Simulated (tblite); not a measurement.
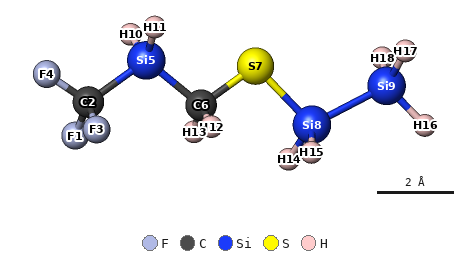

**Figure 1.** The structure as given in the input (ball-and-stick view, seen at a tilt; atoms are numbered from 1 in the order of the input). Bond lengths as drawn: C–F 1.35 Å, C–H 1.09 Å, C–S 1.83 Å, C–Si 1.89 to 1.95 Å, H–Si 1.46 to 1.47 Å, Si–Si 2.31 Å and S–Si 2.17 Å.

Frequency calculation of C2H9F3SSi3

C2H9F3SSi3, SMILES FC(F)(F)[SiH2]CS[SiH2][SiH3], computed with GFN2-xTB harmonic vibrations, gas phase (tblite 0.8.0).

It belongs to a series of runs on one base structure; here: SiH2 inserted into a C-C bond.

The input:
```
{"job": {"kind": "ir", "xc": "GFN2-xTB", "basis": "xTB"}, "charge": 0, "multiplicity": 1}
F     -4.098106    -0.686824     0.364845
C     -3.792272     0.347239    -0.445900
F     -3.892055     1.456973     0.314826
F     -4.790763     0.422159    -1.346320
Si    -2.048665     0.160090    -1.296881
C     -0.771569     0.077533     0.098231
S      0.866728    -0.095974    -0.700589
Si     2.126908    -0.168130     1.059802
Si     4.310484    -0.392216     0.350522
H     -2.132708    -1.086117    -2.052969
H     -1.902538     1.357669    -2.119249
H     -0.752873     0.980911     0.707525
H     -0.917577    -0.780503     0.754160
H      1.559652    -1.263684     1.853682
H      1.777924     1.054256     1.792035
H      5.163750    -0.442636     1.539424
H      4.753510     0.733399    -0.472609
H      4.531412    -1.621116    -0.412190
```

The first line tells a small driver script what to run in tblite; the rest is the geometry in Å.

Command:
```bash
OMP_NUM_THREADS=1 python <driver script> task.json out
```

What the program printed:
```
mode    cm-1     km/mol
  1      17.5      0.09
  2      20.2      0.61
  3      33.5      0.01
  4      37.7      2.34
  5      41.7      3.98
  6      71.3      3.83
  7      78.8      2.06
  8     139.3      2.32
  9     160.5      1.47
 10     188.4      0.00
 11     236.4      4.85
 12     359.5     38.39
 13     394.9     63.56
 14     424.9     97.64
 15     433.1     48.52
 16     460.9      9.24
 17     463.9      3.80
 18     472.2      2.77
 19     474.1      5.49
 20     523.4      7.80
 21     574.7     37.90
 22     581.0      1.08
 23     654.1     51.68
 24     670.3   1024.79
 25     696.3      1.05
 26     707.3     66.39
 27     730.5     39.16
 28     734.1    102.74
 29     773.9    488.12
 30     789.7    176.21
 31     794.1    132.72
 32     802.2     98.03
 33     831.1     92.57
 34    1024.2    156.25
 35    1029.3    220.00
 36    1039.0     67.17
 37    1141.0    119.50
 38    1148.4      0.72
 39    1412.0      7.95
 40    2198.1    217.09
 41    2226.5     68.44
 42    2251.5    270.97
 43    2262.0    367.30
 44    2262.4    255.77
 45    2315.8     76.51
 46    2317.0    318.08
 47    2964.0      8.38
 48    2969.2      3.46
```

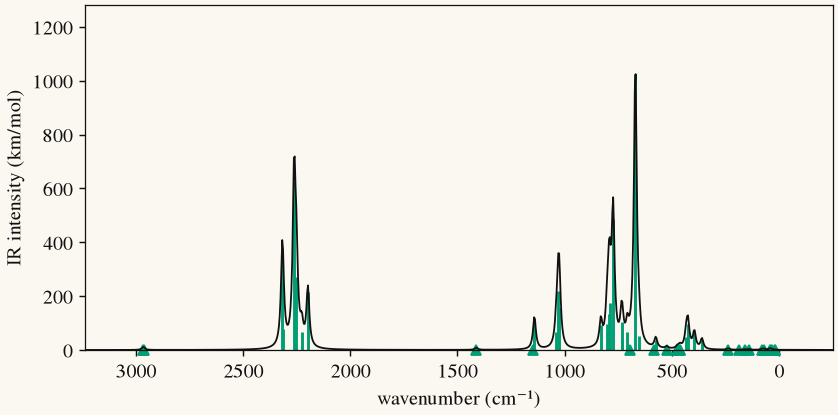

**Figure 2.** Harmonic infrared spectrum, unscaled: sticks (degenerate modes added up, dark ones marked on the axis) with a Lorentzian envelope of 16 cm⁻¹ full width, scaled to the tallest stick. 48 modes from 18 to 2969 cm⁻¹, none imaginary. The strongest line is at 670 cm⁻¹ (1025 km/mol).

Results in brief:

| quantity | value |
| --- | --- |
| outcome | converged |
| total energy | −857.5824 eV |
| zero-point energy | 61.3750 kcal/mol |
| hardware | 1 CPU thread, shared host |
| wall time | 3.6 s |
| peak memory | 0.18 GiB |

Hardware: one thread of Intel Xeon at 2.5 GHz. The machine was shared with other jobs.
